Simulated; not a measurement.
# A vibronic line shape, S = 4.0

A model of a colour centre with displaced harmonic modes; the modes are chosen for illustration and stand for no material. The left panel shows six vibrations and how strongly an electronic transition excites each, the right one the spectrum that follows, at 4 K, 200 K and 400 K. The transition without any vibration lies at 4.630 eV (dashed).

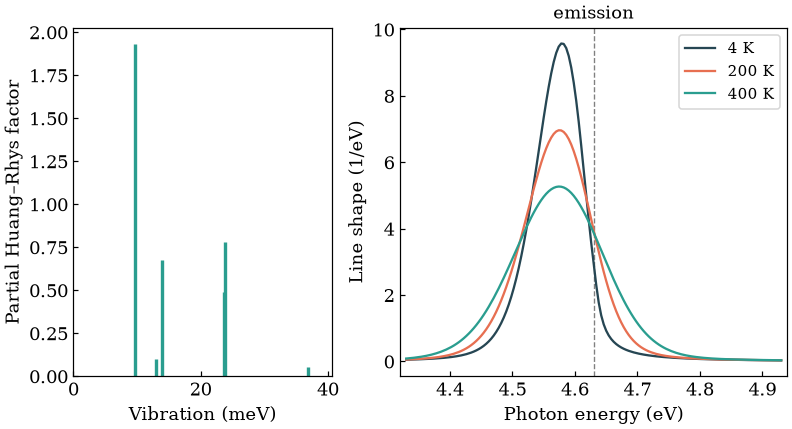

The Huang–Rhys factors add up to 4.02, the mean number of quanta that the transition leaves behind at low temperature. The mode at 9.6 meV carries the largest part of the relaxation energy, which is 0.06 eV in all. At absolute zero the zero-phonon line has a share exp(−4.02) = 0.018 of the line shape, before the factor of the photon energy that emission and absorption add, so the spectrum is all sideband. From 4 K to 400 K the emission's width at half height goes from 88 to 168 meV.

Unless a measurement is named, the values are calculated.

Run time: 0.39 s on 1 thread of Arm Neoverse N1, shared host (sum-sidebands (post-processing)).
